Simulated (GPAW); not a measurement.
# Charge redistribution in CaI₂

CaI₂ (space group P3̄m1, No. 164), a = 4.554 Å and c = 7.780 Å. The map shows the electron density less that of free, spherical, neutral atoms set at the same places, in a plane through an I atom and its nearest Ca neighbour. It comes from a density by PBE in GPAW (a 450 eV cutoff and 5 × 5 × 3 k-points). The geometry is the one relaxed with PBE. Orange marks more electrons than in the free atoms, purple fewer; grey discs hide the 0.65 Å about each nucleus in or near the plane.

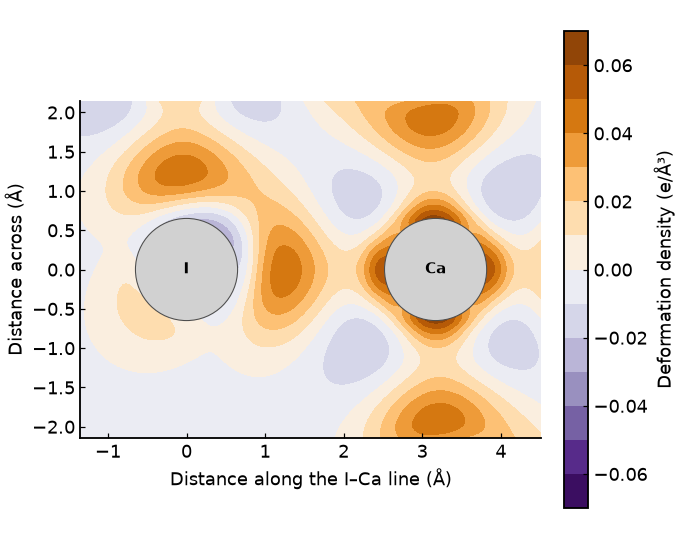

I and Ca are 3.17 Å apart. Halfway between them the deformation density is 0.034 e/Å³. Hardly any density gathers halfway, as is usual where the bonding is mostly ionic. Counted over the region closer to an atom than to any other, the charges are I −0.10 e and Ca +0.20 e (positive where electrons were lost).

Unless a measurement is named, the values are calculated.

Run time: 23 s on 1 thread of Intel Xeon at 2.80GHz (Skylake/Cascade Lake), shared host (GPAW, SCF and density, PBE, CaI2, 3 atoms, k-mesh 5×5×3, cutoff 450 eV).
